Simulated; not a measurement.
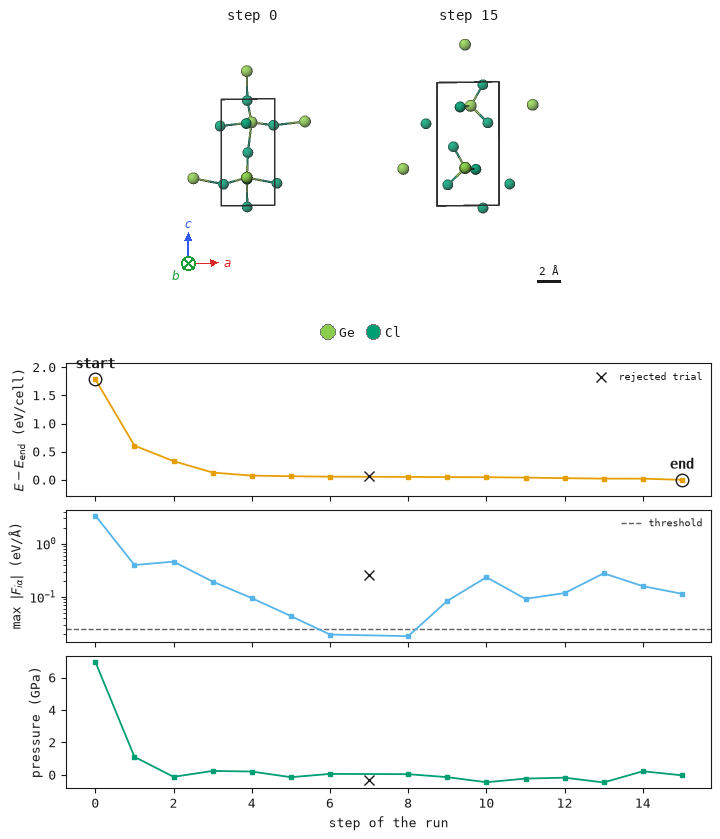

First and last geometry of a relaxation of crystalline GeCl3 (a generated structure, set up in P1) (coarse preliminary run), with the history of the run. The picture is a ball-and-stick view of the cell of the calculation, seen along the b axis.

Computed with an electronic-structure code, DFT PBE, scalar-relativistic, plane waves, PAW.

The input:
```yaml
crystal:
  lattice:
    - [0.0376112736, 4.8212570503, 0.0255168894]
    - [0.0550045296, 0.0255168894, 4.844845052]
    - [9.5961699591, 0.0752225472, 0.1100090591]
  atoms:
    - { symbol: Ge, position: [0.4786924217, 0.4793543411, 0.2628835533] }
    - { symbol: Ge, position: [0.5664708399, 0.4900214872, 0.7812441077] }
    - { symbol: Cl, position: [0.498206601, 0.5358113569, 0.4973908793] }
    - { symbol: Cl, position: [0.4862530773, 0.5044388822, 0.9866408687] }
    - { symbol: Cl, position: [0.0418316879, 0.5142077504, 0.2040520826] }
    - { symbol: Cl, position: [-0.0212134327, 0.4907782165, 0.7503400278] }
    - { symbol: Cl, position: [0.4814439745, 0.0049618187, 0.2468087608] }
    - { symbol: Cl, position: [0.4683148304, -0.019573853, 0.7706397199] }
basis:
  ecutwfc: 420
kpoints:
  mp_grid: { grid: [4, 4, 2] }
hamiltonian:
  xc: pbe
scf:
  occupations: { method: gaussian, width: 0.2 }
  lower_state_search: "off"
output:
  forces: true
  stress: true
  eigenvalues: true
relax:
  adjacent_minimum: "off"
  f_tol: 0.025
  max_steps: 60
  cell: { stress_tol: 0.25 }
```

Launched with:
```bash
dft run input.yaml --threads 1 --pin off --max-ram 2560MiB --backend cpu --events-out ev --progress --plain --runs-dir out
```

**What do the curves and the structures tell?**

The run was cut off at its time limit before the relaxation converged, so the last structure is only a point on the way. After 14 accepted moves (15 points after the start) the energy has fallen by 1.786 eV per cell of the calculation. Largest force component: 3.4 eV/Å at the start, 0.11 eV/Å at the end. The pressure goes from 6.97 to −0.03 GPa. The line search rejected the trial step at point 7 of the run. The atom that moves furthest relative to the cell is Cl4 (1.43 Å along +a). Largest moves by element: Cl 1.43 Å, Ge 0.50 Å. The volume changes by +24.6 %, with a 4.821 → 5.579 Å (+15.7 %), b 4.845 → 4.500 Å (−7.1 %), c 9.597 → 11.123 Å (+15.9 %), α 88.7° → 89.3°, β 89.1° → 89.2°, γ 89.4° → 90.0°. Among the contacts that change: Ge2–Cl6 2.854 → 4.351 Å, Ge1–Cl5 2.771 → 4.261 Å, Ge1–Cl4 2.651 → 3.953 Å, Ge2–Cl3 2.753 → 4.022 Å. Bonds break: Ge1–Cl4 (2.65 → 3.95 Å). Bond angles that change, for instance: Cl7–Ge1–Cl7 172.7° → 133.7°, Ge1–Cl7–Ge1 172.7° → 133.7°, Cl8–Ge2–Cl8 157.3° → 133.6°. The space group stays P1 (No. 1).

Run time: the PBE cell relaxation behind this (8 atoms in its input) was stopped at its time limit after 4.3 min of wall time on one thread of Arm Neoverse V2, with a peak memory of 0.47 GiB. The host was shared with other jobs. The program was a development build.
